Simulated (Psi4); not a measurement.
Energy and gradient calculation of C4N2

The run: energy and gradient calculation of C4N2 (2-butynedinitrile), SMILES N#CC#CC#N. Method and program: M06-2X/cc-pVDZ, RKS (Psi4 1.11).

A bond length was changed on purpose from its optimised value.

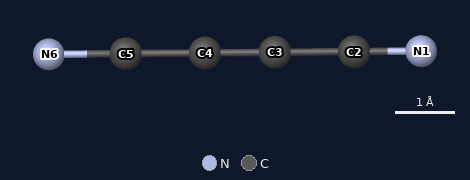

**Figure 1.** The structure (ball-and-stick view, seen on its broad side; atoms are numbered from 1 in the order of the input).

Summary:

```csv
quantity,value
outcome,converged
total energy,−261.696145 hartree
basis functions,84
largest force,12.925 eV/Å
HOMO,−10.13 eV
LUMO,−2.61 eV
dipole moment,0.11 D
hardware,"1 thread of Intel Xeon @ 2.50GHz (Skylake/Cascade Lake), 189 GiB of memory available, shared host"
wall time,84 s
peak memory,1.2 GiB
```

Input (input.json):
```
{
 "schema_name": "qcschema_input",
 "schema_version": 1,
 "molecule": {
  "schema_name": "qcschema_molecule",
  "schema_version": 2,
  "symbols": ["N", "C", "C", "C", "C", "N"],
  "geometry": [0.03407365, -6.02450736, 1.57380738, 0.02192271, -3.91251165, 1.02263096, 0.00767418, -1.41981171, 0.37184708, -0.0049114, 0.78685928, -0.20461388, -0.01859302, 3.27920017, -0.85668277, -0.03165291, 5.70744533, -1.4924301],
  "molecular_charge": 0,
  "molecular_multiplicity": 1,
  "fix_symmetry": "c1",
  "fix_com": true,
  "fix_orientation": true
 },
 "driver": "gradient",
 "model": {
  "method": "m06-2x",
  "basis": "cc-pVDZ"
 },
 "keywords": {
  "reference": "rks",
  "puream": true,
  "e_convergence": 1e-09,
  "d_convergence": 1e-08,
  "scf_type": "pk",
  "dft_radial_points": 99,
  "dft_spherical_points": 590,
  "scf_properties": ["QUADRUPOLE", "MAYER_INDICES", "MULLIKEN_CHARGES"]
 }
}
```

Launched with:
```bash
psi4 --qcschema input.json -n 1 --memory 2200MB
```

Log:
```
Psi4 1.11 release

gradient() will perform analytic gradient computation.

   => Loading Basis Set <=

    Name: CC-PVDZ
    Role: ORBITAL
    Keyword: BASIS

         ---------------------------------------------------------
                                   SCF
                              RKS Reference
                        1 Threads,   2098 MiB Core
         ---------------------------------------------------------

  ==> Geometry <==

    Molecular point group: c1
    Full point group: C1

    Geometry (in Bohr), charge = 0, multiplicity = 1:

       Center              X                  Y                   Z               Mass
    ------------   -----------------  -----------------  -----------------  -----------------
         N            0.034073650000    -6.024507360000     1.573807380000    14.003074004430
         C            0.021922710000    -3.912511650000     1.022630960000    12.000000000000
         C            0.007674180000    -1.419811710000     0.371847080000    12.000000000000
         C           -0.004911400000     0.786859280000    -0.204613880000    12.000000000000
         C           -0.018593020000     3.279200170000    -0.856682770000    12.000000000000
         N           -0.031652910000     5.707445330000    -1.492430100000    14.003074004430

  Running in c1 symmetry.

  Rotational constants: A = 1428618.97647  B =      0.04306  C =      0.04306 [cm^-1]
  Rotational constants: A = 42828919450.02341  B =   1290.78826  C =   1290.78822 [MHz]
  Nuclear repulsion =  140.754371537992512

  Charge       = 0
  Multiplicity = 1
  Electrons    = 38
  Nalpha       = 19
  Nbeta        = 19

  ==> Algorithm <==

  SCF Algorithm Type is PK.
  DIIS enabled.
  MOM disabled.
  Fractional occupation disabled.
  Guess Type is SAD.
  Energy threshold   = 1.00e-09
  Density threshold  = 1.00e-08
  Integral threshold = 1.00e-12

  ==> Primary Basis <==

  Basis Set: CC-PVDZ
    Blend: CC-PVDZ
    Number of shells: 36
    Number of basis functions: 84
    Number of Cartesian functions: 90
    Spherical Harmonics?: true
    Max angular momentum: 2

  ==> DFT Potential <==

   => LibXC <=

    Version 7.1.2

   => Composite Functional: M06-2X <=

    Deriv               =              1
    GGA                 =           TRUE
    Meta                =           TRUE

    Exchange Hybrid     =           TRUE
    MP2 Hybrid          =          FALSE

   => Exchange Functionals <=

    1.0000   XC_HYB_MGGA_X_M06_2X

   => Exact (HF) Exchange <=

    0.5400               HF

   => Correlation Functionals <=

    1.0000   XC_MGGA_C_M06_2X

   => LibXC Density Thresholds  <==

    XC_MGGA_C_M06_2X:  1.00E-12
    XC_HYB_MGGA_X_M06_2X:  1.00E-15

   => Molecular Quadrature <=

    Radial Scheme          =       TREUTLER
    Pruning Scheme         =           NONE
    Nuclear Scheme         =       TREUTLER

    Blocking Scheme        =         OCTREE
    BS radius alpha        =              1
    Pruning alpha          =              1
    Radial Points          =             99
    Spherical Points       =            590
    Total Points           =         327108
    Total Blocks           =           2399
    Max Points             =            256
    Max Functions          =             84
    Weights Tolerance      =       1.00E-15

  ==> Integral Setup <==

  Using in-core PK algorithm.
   Calculation information:
      Number of atoms:                   6
      Number of AO shells:              36
      Number of primitives:            132
      Number of atomic orbitals:        90
      Number of basis functions:        84

      Integral cutoff                 1.00e-12
      Number of threads:                 1

  Performing in-core PK
  Using 12748470 doubles for integral storage.
  We computed 181247 shell quartets total.
  Whereas there are 222111 unique shell quartets.

  ==> DiskJK: Disk-Based J/K Matrices <==

    J tasked:                  Yes
    K tasked:                  Yes
    wK tasked:                  No
    Memory [MiB]:              379
    Schwarz Cutoff:          1E-12

  Cached 50.0% of DFT collocation blocks in 0.784 [GiB].

  Minimum eigenvalue in the overlap matrix is 9.0559106457E-05.
  Reciprocal condition number of the overlap matrix is 2.2523273816E-05.
    Using symmetric orthogonalization.

  ==> Pre-Iterations <==

  SCF Guess: Superposition of Atomic Densities via on-the-fly atomic UHF (no occupation information).

   -------------------------
    Irrep   Nso     Nmo
   -------------------------
     A         84      84
   -------------------------
    Total      84      84
   -------------------------

  ==> Iterations <==

                        Total Energy        Delta E     RMS |[F,P]|

   @RKS iter SAD:  -260.42575242038993   -2.60426e+02   0.00000e+00
   @RKS iter   1:  -261.60084276206453   -1.17509e+00   5.10772e-03 ADIIS/DIIS
   @RKS iter   2:  -261.53467905223715    6.61637e-02   7.12051e-03 ADIIS/DIIS
   @RKS iter   3:  -261.67854648408598   -1.43867e-01   2.18997e-03 ADIIS/DIIS
   @RKS iter   4:  -261.69303964673895   -1.44932e-02   9.43511e-04 ADIIS/DIIS
   @RKS iter   5:  -261.69598253538493   -2.94289e-03   2.15516e-04 ADIIS/DIIS
   @RKS iter   6:  -261.69612883180264   -1.46296e-04   6.11029e-05 DIIS
   @RKS iter   7:  -261.69614220074374   -1.33689e-05   2.64002e-05 DIIS
   @RKS iter   8:  -261.69614446059364   -2.25985e-06   9.24907e-06 DIIS
   @RKS iter   9:  -261.69614483519865   -3.74605e-07   1.06001e-06 DIIS
   @RKS iter  10:  -261.69614484140146   -6.20281e-09   3.69245e-07 DIIS
   @RKS iter  11:  -261.69614484190100   -4.99540e-10   6.84823e-08 DIIS
   @RKS iter  12:  -261.69614484191982   -1.88152e-11   6.47546e-09 DIIS
  Energy and wave function converged.

  ==> Post-Iterations <==

   Electrons on quadrature grid:
      Ntotal   =   38.0000000057 ; deviation = 5.667e-09

    Orbital Energies [Eh]
    ---------------------

    Doubly Occupied:

       1A    -14.867270     2A    -14.827202     3A    -10.682077
       4A    -10.661497     5A    -10.658546     6A    -10.649431
       7A     -1.071411     8A     -1.008748     9A     -0.954218
      10A     -0.835287    11A     -0.739824    12A     -0.517373
      13A     -0.517373    14A     -0.500467    15A     -0.493872
      16A     -0.457228    17A     -0.457228    18A     -0.372285
      19A     -0.372285

    Virtual:

      20A     -0.095793    21A     -0.095793    22A      0.057447
      23A      0.057447    24A      0.142747    25A      0.197099
      26A      0.223624    27A      0.223625    28A      0.235567
      29A      0.357582    30A      0.400535    31A      0.441266
      32A      0.441266    33A      0.503835    34A      0.503835
      35A      0.506169    36A      0.592177    37A      0.599435
      38A      0.599435    39A      0.687158    40A      0.745456
      41A      0.745456    42A      0.831583    43A      0.874629
      44A      0.874630    45A      0.887052    46A      0.909895
      47A      0.909896    48A      0.929476    49A      0.929476
      50A      0.970204    51A      1.034898    52A      1.034899
      53A      1.037615    54A      1.037615    55A      1.142800
      56A      1.192014    57A      1.192015    58A      1.238161
      59A      1.352809    60A      1.366299    61A      1.366299
      62A      1.466813    63A      1.466814    64A      1.518014
      65A      1.651781    66A      1.697631    67A      1.697631
      68A      1.852502    69A      1.852502    70A      1.911304
      71A      1.911477    72A      1.911478    73A      2.088048
      74A      2.088048    75A      2.206229    76A      2.513379
      77A      2.513379    78A      2.554290    79A      2.765254
      80A      2.841931    81A      2.915301    82A      2.915302
      83A      3.038249    84A      3.165466

    Final Occupation by Irrep:
              A
    DOCC [    19 ]
    NA   [    19 ]
    NB   [    19 ]

  @RKS Final Energy:  -261.69614484191982

   => Energetics <=

    Nuclear Repulsion Energy =            140.7543715379925118
    One-Electron Energy =                -629.6066879803076972
    Two-Electron Energy =                 244.0929737322105098
    DFT Exchange-Correlation Energy =     -16.9368021318151243
    Empirical Dispersion Energy =           0.0000000000000000
    VV10 Nonlocal Energy =                  0.0000000000000000
    Total Energy =                       -261.6961448419198177

Computation Completed

Properties will be evaluated at   0.000000,   0.000000,   0.000000 [a0]

Properties computed using the SCF density matrix

 Multipole Moments:

 ------------------------------------------------------------------------------------
     Multipole            Electronic (a.u.)      Nuclear  (a.u.)        Total (a.u.)
 ------------------------------------------------------------------------------------

 L = 1.  Multiply by 2.5417464519 to convert [e a0] to [Debye]
 Dipole X            :         -0.0534853            0.0535000            0.0000147
 Dipole Y            :          9.7746763           -9.8170177           -0.0423414
 Dipole Z            :         -2.5571508            2.5687293            0.0115785
 Magnitude           :                                                    0.0438959

 L = 2.  Multiply by 1.3450342976 to convert [e a0^2] to [Debye ang]
 Quadrupole XX       :        -23.9195892            0.0205964          -23.8989929
 Quadrupole XY       :          3.7316934           -3.6705608            0.0611325
 Quadrupole XZ       :         -0.9752665            0.9592902           -0.0159763
 Quadrupole YY       :       -689.0758890          654.2628318          -34.8130572
 Quadrupole YZ       :        173.8434761         -170.9911114            2.8523647
 Quadrupole ZZ       :        -69.3325060           44.6884201          -24.6440859
 Traceless XX        :        236.8564055         -232.9700197            3.8863858
 Traceless YY        :       -428.2998943          421.2722157           -7.0276786
 Traceless ZZ        :        191.4434887         -188.3021960            3.1412928

 ------------------------------------------------------------------------------------
  Mulliken Charges: (a.u.)
   Center  Symbol    Alpha    Beta     Spin     Total
       1     N     3.51641  3.51641  0.00000 -0.03282
       2     C     3.14067  3.14067  0.00000 -0.28135
       3     C     2.80912  2.80912  0.00000  0.38176
       4     C     2.81938  2.81938  0.00000  0.36125
       5     C     3.15874  3.15874  0.00000 -0.31747
       6     N     3.55568  3.55568  0.00000 -0.11136

   Total alpha = 19.00000, Total beta = 19.00000, Total charge =  0.00000

  Mayer Bond Indices:

  Irrep: 1 Size: 6 x 6

                 1                   2                   3                   4                   5

    1     0.00000000000000     3.05273941319698     0.02095896373043     0.12559906716054     0.00054089733017
    2     3.05273941319698     0.00000000000000     1.00088403954552    -0.10947502811184     0.06602831911076
    3     0.02095896373043     1.00088403954552     0.00000000000000     1.89066828507049    -0.12712052574905
    4     0.12559906716054    -0.10947502811184     1.89066828507049     0.00000000000000     0.85095227093823
    5     0.00054089733017     0.06602831911076    -0.12712052574905     0.85095227093823     0.00000000000000
    6     0.04475295284963     0.00311121579236     0.18371444720555    -0.03628851589858     2.92439775927243

                 6

    1     0.04475295284963
    2     0.00311121579236
    3     0.18371444720555
    4    -0.03628851589858
    5     2.92439775927243
    6     0.00000000000000

  Atomic Valences:

 #  #
 Irrep: 1
      1:    3.244591294267754
      2:    4.013287959533780
      3:    2.969105209802949
      4:    2.721456079158834
      5:    3.714798720902544
      6:    3.119687859221396

	total time  =         60 seconds =       1.00 minutes

         ------------------------------------------------------------
                                   SCF GRAD
         ------------------------------------------------------------

  ==> Geometry <==

    Molecular point group: c1
    Full point group: C1

    Geometry (in Bohr), charge = 0, multiplicity = 1:

       Center              X                  Y                   Z               Mass
    ------------   -----------------  -----------------  -----------------  -----------------
         N            0.034073650000    -6.024507360000     1.573807380000    14.003074004430
         C            0.021922710000    -3.912511650000     1.022630960000    12.000000000000
         C            0.007674180000    -1.419811710000     0.371847080000    12.000000000000
         C           -0.004911400000     0.786859280000    -0.204613880000    12.000000000000
         C           -0.018593020000     3.279200170000    -0.856682770000    12.000000000000
         N           -0.031652910000     5.707445330000    -1.492430100000    14.003074004430

  Nuclear repulsion =  140.754371537992512

  ==> Basis Set <==

  Basis Set: CC-PVDZ
    Blend: CC-PVDZ
    Number of shells: 36
    Number of basis functions: 84
    Number of Cartesian functions: 90
    Spherical Harmonics?: true
    Max angular momentum: 2

  ==> DirectJKGrad: Integral-Direct SCF Gradients <==

    Gradient:                    1
    J tasked:                  Yes
    K tasked:                  Yes
    wK tasked:                  No
    Integrals threads:           1
    Schwarz Cutoff:          1E-12

  ==> DFT Potential <==

   => LibXC <=

    Version 7.1.2

   => Composite Functional: M06-2X <=

    Deriv               =              1
    GGA                 =           TRUE
    Meta                =           TRUE

    Exchange Hybrid     =           TRUE
    MP2 Hybrid          =          FALSE

   => Exchange Functionals <=

    1.0000   XC_HYB_MGGA_X_M06_2X

   => Exact (HF) Exchange <=

    0.5400               HF

   => Correlation Functionals <=

    1.0000   XC_MGGA_C_M06_2X

   => LibXC Density Thresholds  <==

    XC_MGGA_C_M06_2X:  1.00E-12
    XC_HYB_MGGA_X_M06_2X:  1.00E-15

   => Molecular Quadrature <=

    Radial Scheme          =       TREUTLER
    Pruning Scheme         =           NONE
    Nuclear Scheme         =       TREUTLER

    Blocking Scheme        =         OCTREE
    BS radius alpha        =              1
    Pruning alpha          =              1
    Radial Points          =             99
    Spherical Points       =            590
    Total Points           =         327108
    Total Blocks           =           2399
    Max Points             =            256
    Max Functions          =             84
    Weights Tolerance      =       1.00E-15

  -Total Gradient:
     Atom            X                  Y                   Z
    ------   -----------------  -----------------  -----------------
       1       -0.000078233718     0.013796266969    -0.003603667716
       2       -0.000017773539     0.003143917025    -0.000823841698
       3       -0.000019527864     0.004316882528    -0.001132373451
       4        0.000072498990    -0.014194355641     0.003721521937
       5        0.001310140034    -0.243159473053     0.063656003363
       6       -0.001267172354     0.236117471061    -0.061823146268

	total time  =         20 seconds =       0.33 minutes

    Psi4 run time: 0:01:20.95
```

File result.json:
```
{
 "driver": "gradient",
 "model": {
  "method": "m06-2x",
  "basis": "cc-pVDZ"
 },
 "success": true,
 "return_result": [-7.823371847832938e-05, 0.013796266969166526, -0.0036036677164018177, -1.7773539139957512e-05, 0.0031439170248650783, -0.000823841698251615, -1.9527863952317705e-05, 0.004316882527839634, -0.0011323734507790381, 7.249899038487567e-05, -0.01419435564059636, 0.003721521936697364, 0.0013101400343752778, -0.2431594730528195, 0.06365600336326192, -0.0012671723541558266, 0.2361174710612945, -0.06182314626823232],
 "properties": {
  "calcinfo_nbasis": 84,
  "calcinfo_nmo": 84,
  "calcinfo_nalpha": 19,
  "calcinfo_nbeta": 19,
  "calcinfo_natom": 6,
  "nuclear_repulsion_energy": 140.7543715379925,
  "return_energy": -261.6961448419198,
  "return_gradient": [-7.823371847832938e-05, 0.013796266969166526, -0.0036036677164018177, -1.7773539139957512e-05, 0.0031439170248650783, -0.000823841698251615, -1.9527863952317705e-05, 0.004316882527839634, -0.0011323734507790381, 7.249899038487567e-05, -0.01419435564059636, 0.003721521936697364, 0.0013101400343752778, -0.2431594730528195, 0.06365600336326192, -0.0012671723541558266, 0.2361174710612945, -0.06182314626823232],
  "scf_one_electron_energy": -629.6066879803077,
  "scf_two_electron_energy": 244.0929737322105,
  "scf_xc_energy": -16.936802131815124,
  "scf_dipole_moment": [1.4703823877228184e-05, -0.04234135898645519, 0.01157853592849456],
  "scf_total_energy": -261.6961448419198,
  "scf_total_gradient": [-7.823371847832938e-05, 0.013796266969166526, -0.0036036677164018177, -1.7773539139957512e-05, 0.0031439170248650783, -0.000823841698251615, -1.9527863952317705e-05, 0.004316882527839634, -0.0011323734507790381, 7.249899038487567e-05, -0.01419435564059636, 0.003721521936697364, 0.0013101400343752778, -0.2431594730528195, 0.06365600336326192, -0.0012671723541558266, 0.2361174710612945, -0.06182314626823232],
  "scf_iterations": 12
 }
}
```

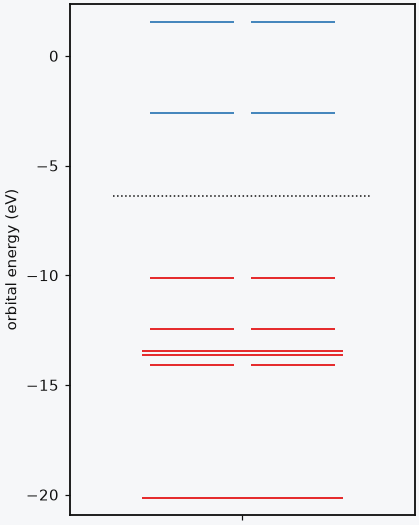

**Figure 2.** Orbital energies near the frontier; the dotted line parts filled from empty levels, and levels within 0.02 eV of each other stand side by side. Highest filled −10.13 eV, lowest empty −2.61 eV, 7.52 eV apart.
